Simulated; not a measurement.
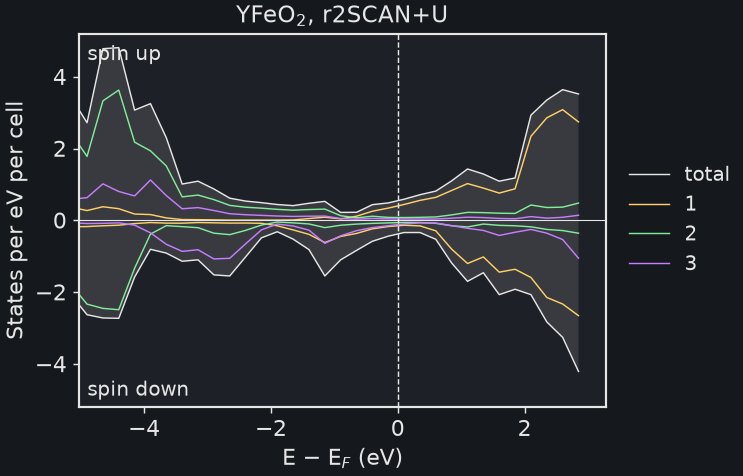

Density of states. Energies are counted from the Fermi level. The partial curves are projected on Löwdin-orthogonalised atomic shells. Spin-down states are drawn negative.

The material is YFeO₂, space group P4/mmm, 8 atoms in the cell.

Computed with an electronic-structure code: DFT with r2SCAN, PAW plane waves, U = 6.86 eV, J = 0.45 eV on Fe d, spin-polarised, 4×4×7 k mesh, 500 eV cutoff, Fermi-Dirac smearing of 0.1 eV.

**Assign each number in the legend. The candidates: Fe, O, Y.**

1 is Y; 2 is O; 3 is Fe.

**What is the density of states at the Fermi level?**

It is a metal. The density of states at the Fermi level is about 0.93 per eV and cell (mean within 0.25 eV), or 0.12 per atom.

This magnetic state lies 3 meV an atom above the lowest one found. The structure was built from a prototype or by substitution, so it need not be a known phase.

Run time: the run behind this (8 atoms in its input) took 2.4 min of wall time on one thread (processor not recorded). The program was a development build.
